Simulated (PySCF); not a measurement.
## Electronic structure of C$_{4}$H$_{12}$N$_{2}$OSi (SMILES C[C@H](N)C/C=N/[SiH2]O) in real space

```yaml
atoms:
  - { symbol: C, position_ang: [-1.0423, 0.2972, -1.7395] }
  - { symbol: C, position_ang: [-1.7623, -0.1437, -0.4693] }
  - { symbol: N, position_ang: [-3.0688, 0.4835, -0.4294] }
  - { symbol: C, position_ang: [-0.8958, 0.1667, 0.7759] }
  - { symbol: C, position_ang: [0.3836, -0.5989, 0.7646] }
  - { symbol: N, position_ang: [1.4966, -0.0403, 0.8717] }
  - { symbol: Si, position_ang: [3.1265, -0.5945, 0.9642] }
  - { symbol: O, position_ang: [4.0080, 0.3684, -0.0037] }
  - { symbol: H, position_ang: [-0.8726, 1.3716, -1.7221] }
  - { symbol: H, position_ang: [-0.0819, -0.2042, -1.8236] }
  - { symbol: H, position_ang: [-1.6507, 0.0574, -2.6070] }
  - { symbol: H, position_ang: [-1.9329, -1.2268, -0.5111] }
  - { symbol: H, position_ang: [-2.9752, 1.4931, -0.3928] }
  - { symbol: H, position_ang: [-3.5942, 0.1863, 0.3850] }
  - { symbol: H, position_ang: [-0.6806, 1.2359, 0.8291] }
  - { symbol: H, position_ang: [-1.4569, -0.1242, 1.6700] }
  - { symbol: H, position_ang: [0.2617, -1.6862, 0.6481] }
  - { symbol: H, position_ang: [3.4605, -0.4146, 2.3783] }
  - { symbol: H, position_ang: [3.4556, -1.9179, 0.4508] }
  - { symbol: H, position_ang: [3.8165, 1.3016, -0.0424] }
```

Geometry: GFN2-xTB.

Level of theory: PBE0/pcSseg-1, SCF density, gas phase, non-relativistic in PySCF.

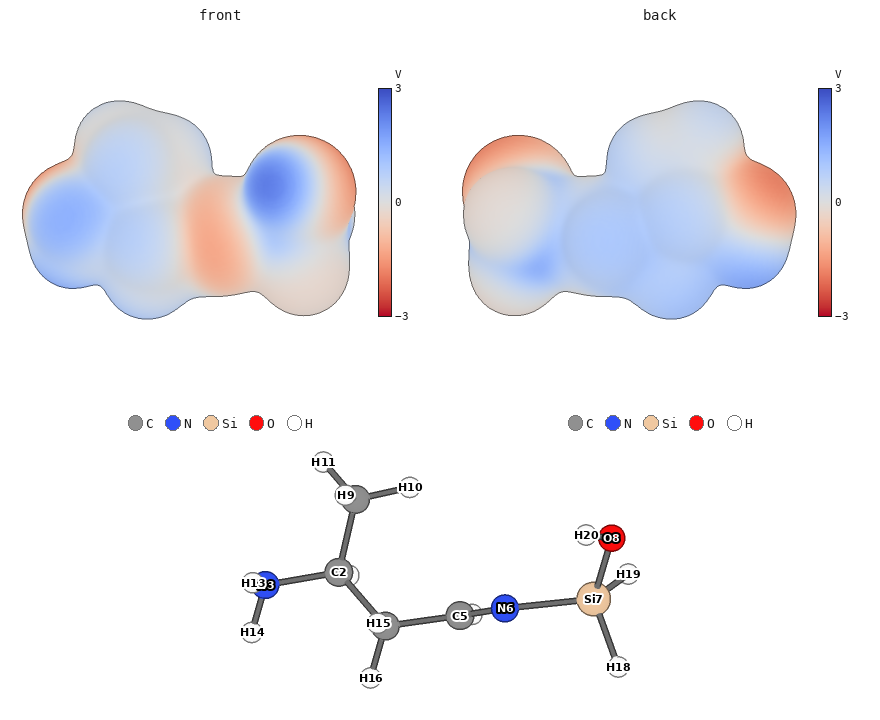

Figure 1. The molecular electrostatic potential painted on the density surface at 0.002 e/bohr³, seen from the front and from behind; red is negative and blue positive. The bare structure is drawn below in the same view.

### Where is the surface potential most negative and most positive?

The most negative region (about −1.7 V, or −39 kcal/mol for a unit charge) lies over N3, the most positive (about +2.1 V, or +48 kcal/mol for a unit charge) over H20. N3 is a likely acceptor of a hydrogen bond.

### What dipole moment does the calculation give?

Its dipole moment is 2.27 D.

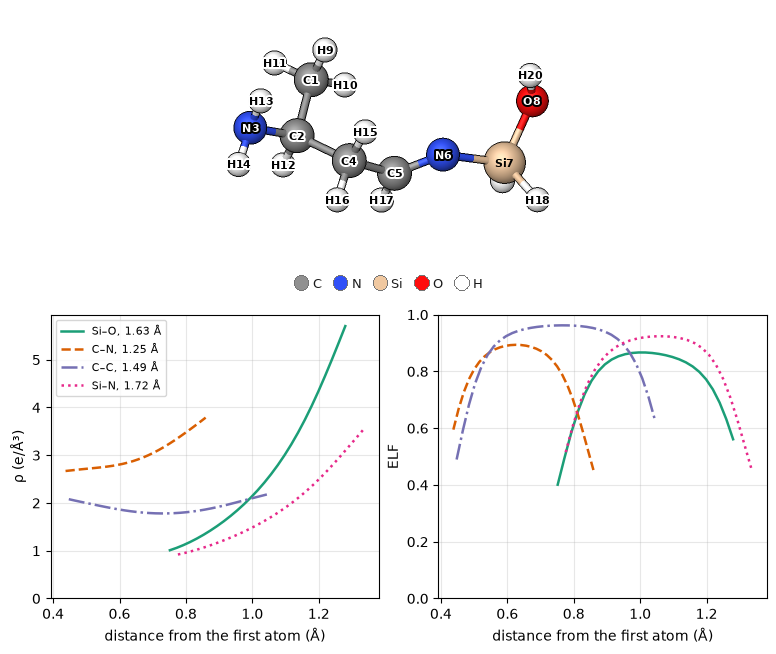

Figure 2. Electron density and electron localisation function along straight lines between neighbouring atoms. The curves leave out the atomic cores. The structure is drawn too.

### What can be read from the curves?

Si–O (1.63 Å): ρ is about 1.2 e/Å³ halfway; the ELF peaks at about 0.85 between the atoms (a polar covalent bond).
C–N (1.25 Å): the density is about 2.8 e/Å³ at the midpoint; the ELF peaks at about 0.90 between the atoms; a short, multiple covalent bond.
C–C (1.49 Å): ρ is about 1.8 e/Å³ halfway; the ELF peaks at about 0.95 between the atoms: localised, covalent bonding.
Si–N (1.72 Å): the density is about 1.1 e/Å³ at the midpoint; the ELF peaks at about 0.90 between the atoms: a shared but strongly polarised pair.

Cost: the PBE0/pcSseg-1 NMR shielding run behind this (20 atoms in its input) took 41 s of wall time on one thread of Arm Neoverse V2, with a peak memory of 0.98 GiB. The host was shared, so the time is rough.
